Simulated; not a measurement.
Nudged elastic band of ZrHClF4

System: ZrHClF4.
Method: RHF/def2-SVP.

One setting was made poor on purpose. It belongs to a series of runs on one base structure; here: band between the two ends. Figures and captions count atoms from 1; the log counts them from 0 in places.

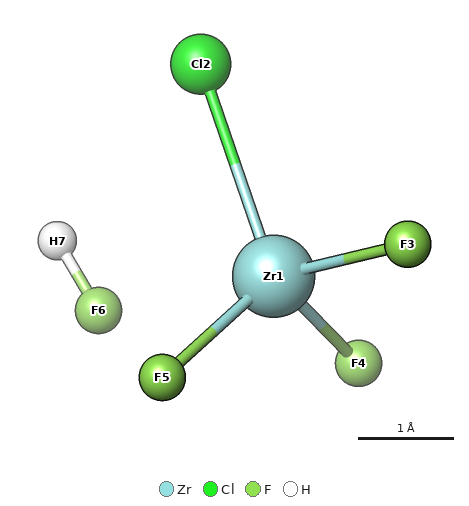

Figure 1. The input geometry (ball-and-stick view, seen at a tilt; atoms are numbered from 1 in the order of the input). Sticks mark near contacts. Bond lengths as drawn: Cl–Zr 2.42 Å, F–H 0.91 Å and F–Zr 1.89 to 1.90 Å.

## The input
```yaml
crystal:
  periodic: [false, false, false]
  atoms:
    - { symbol: Zr, position_ang: [0.022731, 0.0, 0.076707] }
    - { symbol: Cl, position_ang: [0.371132, 0.0, 2.466869] }
    - { symbol: F, position_ang: [1.796358, 0.0, -0.57904] }
    - { symbol: F, position_ang: [-0.671591, 1.603567, -0.665205] }
    - { symbol: F, position_ang: [-0.671591, -1.603567, -0.665205] }
    - { symbol: F, position_ang: [-2.249079, 0.0, 1.000529] }
    - { symbol: H, position_ang: [-2.339061, 0.0, 1.907846] }
basis:
  gaussian: { orbitals: def2-SVP }
hamiltonian:
  xc: hf
neb:
  order_check: false
  images: 5
  f_tol: 0.5
  max_iterations: 60
  final_atoms:
    - { symbol: Zr, position_ang: [-0.39656354, 0.0, -0.6298168] }
    - { symbol: Cl, position_ang: [-0.30970019, 0.0, 3.70700586] }
    - { symbol: F, position_ang: [1.37074258, 0.0, 0.0548973] }
    - { symbol: F, position_ang: [-0.65108691, 1.546569, -1.69829543] }
    - { symbol: F, position_ang: [-0.65108691, -1.546569, -1.69829543] }
    - { symbol: F, position_ang: [-1.70593123, 0.0, 0.76347824] }
    - { symbol: H, position_ang: [-1.3974748, 0.0, 3.04352727] }
  initial_path:
    images:
      - { positions_ang: [[0.022731, 0.0, 0.076707], [0.371132, 0.0, 2.466869], [1.796358, 0.0, -0.57904], [-0.671591, 1.603567, -0.665205], [-0.671591, -1.603567, -0.665205], [-2.249079, 0.0, 1.000529], [-2.339061, 0.0, 1.907846]] }
      - { positions_ang: [[0.01780145, 0.0, 0.05397866], [0.23492791, 0.0, 2.60396684], [1.82598635, 0.0, -0.59307514], [-0.75242943, 1.60761133, -0.66528847], [-0.75242943, -1.60761133, -0.66528847], [-2.22167415, 0.0, 0.89804858], [-2.0932837, 0.0, 1.91015899]] }
      - { positions_ang: [[0.0128719, 0.0, 0.03125033], [0.09872383, 0.0, 2.74106468], [1.85561469, 0.0, -0.60711027], [-0.83326786, 1.61165567, -0.66537194], [-0.83326786, -1.61165567, -0.66537194], [-2.1942693, 0.0, 0.79556815], [-1.8475064, 0.0, 1.91247198]] }
      - { positions_ang: [[0.00794236, 0.0, 0.00852199], [-0.03748026, 0.0, 2.87816252], [1.88524304, 0.0, -0.62114541], [-0.9141063, 1.6157, -0.66545541], [-0.9141063, -1.6157, -0.66545541], [-2.16686445, 0.0, 0.69308773], [-1.6017291, 0.0, 1.91478497]] }
      - { positions_ang: [[-0.12689294, 0.0, -0.20425761], [-0.12822024, 0.0, 3.15444363], [1.71374289, 0.0, -0.39579784], [-0.82643317, 1.59265633, -1.00973541], [-0.82643317, -1.59265633, -1.00973541], [-2.01322004, 0.0, 0.71655123], [-1.53364433, 0.0, 2.29103241]] }
      - { positions_ang: [[-0.26172824, 0.0, -0.4170372], [-0.21896021, 0.0, 3.43072475], [1.54224273, 0.0, -0.17045027], [-0.73876004, 1.56961267, -1.35401542], [-0.73876004, -1.56961267, -1.35401542], [-1.85957563, 0.0, 0.74001474], [-1.46555957, 0.0, 2.66727984]] }
      - { positions_ang: [[-0.39656354, 0.0, -0.6298168], [-0.30970019, 0.0, 3.70700586], [1.37074258, 0.0, 0.0548973], [-0.65108691, 1.546569, -1.69829543], [-0.65108691, -1.546569, -1.69829543], [-1.70593123, 0.0, 0.76347824], [-1.3974748, 0.0, 3.04352727]] }
```

Run as:
```bash
dft run input.yaml --threads 2 --pin off --max-ram 3072MiB --backend cpu --events-out ev --progress --plain --runs-dir out
```

## The program's output
```
Engine: dft, aarch64-unknown-linux-gnu
Functional definition: HF
  exchange = exact_x
  correlation = 0
1134 factors; integrals over basis functions are off by at most 2.7e-4 eV
mean field evaluation 1: about -24599.8772 eV, gradient 5.6e1 eV
mean field evaluation 2: about -24599.9850 eV, gradient 5.6e1 eV
mean field evaluation 4: about -24605.8158 eV, gradient 2.5e0 eV
mean field evaluation 8: about -24605.8644 eV, gradient 8.5e-2 eV
mean field -24605.86441767 eV, -904.2488388955 hartree, gradient 8.7e-5 eV, S^2 0.000000; 0 other end points of the search recorded, 0 dependent functions left out
the calculation of the forces begins
reference -24605.86441767 eV, -904.2488388955 hartree; 33, 33 occupied and 77, 77 virtual orbitals, 1134 factors
1138 factors; integrals over basis functions are off by at most 7.0e-4 eV
mean field evaluation 16: about -24602.0760 eV, gradient 4.9e1 eV
mean field -24605.66999118 eV, -904.2416938538 hartree, gradient 2.3e-5 eV, S^2 0.000000; 0 other end points of the search recorded, 0 dependent functions left out
[... from here on the field's lines of each further geometry are left out, up to the last ...]
NEB iter   1: max|band force component| = 5.280e0 eV/Å  barrier→ = 3.1717 eV  barrier← = 2.9773 eV  Δτ_max = 0.2000 Å  (283 SCF iters)
NEB iter   2: max|band force component| = 2.673e0 eV/Å  barrier→ = 1.5714 eV  barrier← = 1.3770 eV  Δτ_max = 0.2000 Å  (200 SCF iters)
NEB iter   3: max|band force component| = 3.768e0 eV/Å  barrier→ = 1.4282 eV  barrier← = 1.2338 eV  Δτ_max = 0.0980 Å  (195 SCF iters)
NEB iter   4: max|band force component| = 9.255e-1 eV/Å  barrier→ = 1.0423 eV  barrier← = 0.8479 eV  Δτ_max = 0.1955 Å  (194 SCF iters)
NEB iter   5: max|band force component| = 7.943e-1 eV/Å  barrier→ = 0.8569 eV  barrier← = 0.6625 eV  Δτ_max = 0.0999 Å  (191 SCF iters)
NEB iter   6: max|band force component| = 5.655e-1 eV/Å  barrier→ = 0.7250 eV  barrier← = 0.5306 eV  Δτ_max = 0.0991 Å  (193 SCF iters)
NEB iter   7: max|band force component| = 5.104e-1 eV/Å  barrier→ = 0.5866 eV  barrier← = 0.3922 eV  Δτ_max = 0.0527 Å  (195 SCF iters)
NEB iter   8: max|band force component| = 8.465e-1 eV/Å  barrier→ = 0.5966 eV  barrier← = 0.4022 eV  CI = image 2  Δτ_max = 0.1007 Å  (196 SCF iters)
NEB iter   9: max|band force component| = 7.526e-1 eV/Å  barrier→ = 0.7610 eV  barrier← = 0.5666 eV  CI = image 2  Δτ_max = 0.0503 Å  (195 SCF iters)
NEB iter  10: max|band force component| = 6.538e-1 eV/Å  barrier→ = 0.8373 eV  barrier← = 0.6429 eV  CI = image 2  Δτ_max = 0.0502 Å  (196 SCF iters)
the calculation of the forces begins
reference -24605.65380125 eV, -904.2410988849 hartree; 33, 33 occupied and 77, 77 virtual orbitals, 1139 factors
1136 factors; integrals over basis functions are off by at most 8.5e-4 eV
mean field evaluation 704: about -24604.9894 eV, gradient 1.4e0 eV
mean field -24604.99273674 eV, -904.2168052122 hartree, gradient 1.3e-5 eV, S^2 0.000000; 1 other end points of the search recorded, 0 dependent functions left out
the calculation of the forces begins
reference -24604.99273674 eV, -904.2168052122 hartree; 33, 33 occupied and 77, 77 virtual orbitals, 1136 factors
NEB iter  11: max|band force component| = 4.313e-1 eV/Å  barrier→ = 0.8717 eV  barrier← = 0.6773 eV  CI = image 2  Δτ_max = 0.0000 Å  (516 SCF iters)
```

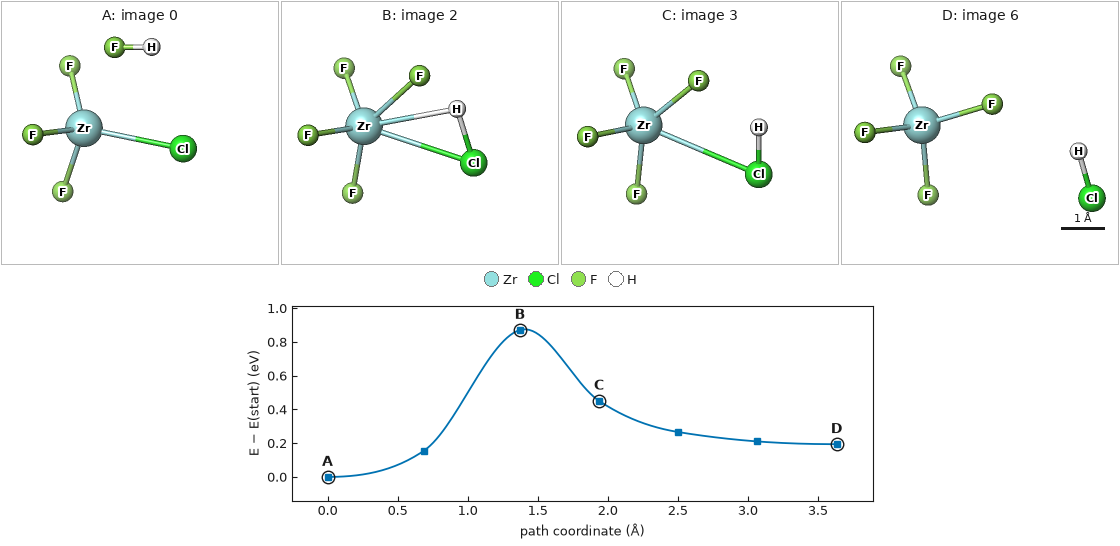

Figure 2. Images of the last band (counted from 0; ball-and-stick, seen at a tilt) above the energy along the path; the line is a cubic interpolation that uses the forces. The highest image is number 2, 0.872 eV above the start and 0.677 eV above the end (the climbing image); the end lies 0.194 eV above the start. The path is 3.64 Å long. The band converged in 11 iterations.

```
Total energy: -24604.99273674 eV, -904.2168052122 hartree
Atom 0 at    -0.315548    -0.000000    -0.065994 Å, force     0.263662    -0.000000    -0.069012 eV/Å
Atom 1 at    -0.064793    -0.000000     2.645687 Å, force     0.482588    -0.000000     0.099290 eV/Å
Atom 2 at     1.579304     0.000000    -0.123931 Å, force    -0.005708    -0.000000     0.017385 eV/Å
Atom 3 at    -0.725960     1.565167    -1.040452 Å, force    -0.019505    -0.052409     0.024847 eV/Å
Atom 4 at    -0.725960    -1.565167    -1.040452 Å, force    -0.019505     0.052409     0.024847 eV/Å
Atom 5 at    -2.067481     0.000000     1.086291 Å, force    -0.413346     0.000000    -0.165117 eV/Å
Atom 6 at    -1.420662    -0.000000     2.081351 Å, force    -0.288185     0.000000     0.067759 eV/Å
Dipole moment:    -0.200864    -0.000000     0.276914 e Å
this run last wrote the band of iteration 11 to [file]
```

## The last band as extended XYZ (Å, eV, eV/Å)
```
7
Properties=species:S:1:pos:R:3:forces:R:3 image=0 energy=-24605.86442
Zr    0.0227    0.0000    0.0767   -0.0045   0.0000   0.0021
Cl    0.3711    0.0000    2.4669   -0.0009   0.0000  -0.0023
F     1.7964    0.0000   -0.5790    0.0031   0.0000  -0.0035
F    -0.6716    1.6036   -0.6652    0.0017   0.0079   0.0021
F    -0.6716   -1.6036   -0.6652    0.0017  -0.0079   0.0021
F    -2.2491    0.0000    1.0005   -0.0001   0.0000  -0.0011
H    -2.3391    0.0000    1.9078   -0.0010   0.0000   0.0005
7
Properties=species:S:1:pos:R:3:forces:R:3 image=1 energy=-24605.70913
Zr   -0.1140    0.0000    0.0280    0.1674   0.0000   0.0576
Cl    0.1513    0.0000    2.5034    0.2051   0.0000  -0.1161
F     1.7389    0.0000   -0.3087    0.1284   0.0000  -0.1707
F    -0.7130    1.5529   -0.8790    0.0034  -0.0131   0.1425
F    -0.7130   -1.5529   -0.8790    0.0034   0.0131   0.1425
F    -2.2092    0.0000    1.1041   -0.1218   0.0000   0.0122
H    -1.8821    0.0000    1.9736   -0.3858   0.0000  -0.0680
7
Properties=species:S:1:pos:R:3:forces:R:3 image=2 energy=-24604.99274
Zr   -0.3155    0.0000   -0.0660    0.2637   0.0000  -0.0690
Cl   -0.0648    0.0000    2.6457    0.4826   0.0000   0.0993
F     1.5793    0.0000   -0.1239   -0.0057   0.0000   0.0174
F    -0.7260    1.5652   -1.0405   -0.0195  -0.0524   0.0248
F    -0.7260   -1.5652   -1.0405   -0.0195   0.0524   0.0248
F    -2.0675    0.0000    1.0863   -0.4133   0.0000  -0.1651
H    -1.4207    0.0000    2.0814   -0.2882   0.0000   0.0678
7
Properties=species:S:1:pos:R:3:forces:R:3 image=3 energy=-24605.41264
Zr   -0.4139    0.0000   -0.1875   -0.0881   0.0000  -0.1447
Cl   -0.0243    0.0000    2.7185    0.1477   0.0000   0.1056
F     1.4945    0.0000   -0.0305   -0.0797   0.0000   0.1215
F    -0.7205    1.5865   -1.1704    0.0189   0.0071  -0.1355
F    -0.7205   -1.5865   -1.1704    0.0189  -0.0071  -0.1355
F    -2.0627    0.0000    0.8803   -0.0226   0.0000  -0.2319
H    -1.2937    0.0000    2.5024    0.0049   0.0000   0.4204
7
Properties=species:S:1:pos:R:3:forces:R:3 image=4 energy=-24605.59778
Zr   -0.4452    0.0000   -0.3258    0.0028   0.0000  -0.0526
Cl   -0.0316    0.0000    2.8638    0.0388   0.0000   0.0363
F     1.4145    0.0000    0.1070   -0.0264   0.0000   0.0305
F    -0.6689    1.5581   -1.3806    0.0047  -0.0102  -0.0537
F    -0.6689   -1.5581   -1.3806    0.0047   0.0102  -0.0537
F    -2.0335    0.0000    0.7688   -0.0032   0.0000  -0.0201
H    -1.3074    0.0000    2.8899   -0.0215   0.0000   0.1133
7
Properties=species:S:1:pos:R:3:forces:R:3 image=5 energy=-24605.65380
Zr   -0.4362    0.0000   -0.5051    0.0026   0.0000  -0.0261
Cl   -0.1095    0.0000    3.2614   -0.0058   0.0000   0.0433
F     1.3413    0.0000    0.1617   -0.0131   0.0000   0.0021
F    -0.6393    1.5489   -1.5805   -0.0006  -0.0017  -0.0238
F    -0.6393   -1.5489   -1.5805   -0.0006   0.0017  -0.0238
F    -1.8923    0.0000    0.7378    0.0138   0.0000   0.0004
H    -1.3658    0.0000    3.0477    0.0038   0.0000   0.0279
7
Properties=species:S:1:pos:R:3:forces:R:3 image=6 energy=-24605.66999
Zr   -0.3966    0.0000   -0.6298   -0.0029   0.0000  -0.0009
Cl   -0.3097    0.0000    3.7070   -0.0160   0.0000  -0.0084
F     1.3707    0.0000    0.0549    0.0025   0.0000  -0.0015
F    -0.6511    1.5466   -1.6983    0.0010   0.0000   0.0003
F    -0.6511   -1.5466   -1.6983    0.0010   0.0000   0.0003
F    -1.7059    0.0000    0.7635   -0.0005   0.0000   0.0046
H    -1.3975    0.0000    3.0435    0.0150   0.0000   0.0056
```

## Key numbers

```csv
quantity,value
outcome,converged
"highest image above the start",0.872 eV
"highest image above the end",0.677 eV
hardware,"2 threads of Arm Neoverse N1, 24 GiB of memory available, shared host"
wall time,2.7 min (CPU time 5.1 min)
peak memory,0.24 GiB
```

## Notes

A deliberately poor setting: loose force. Whether the highest image is a saddle point, and of what order, was not checked.
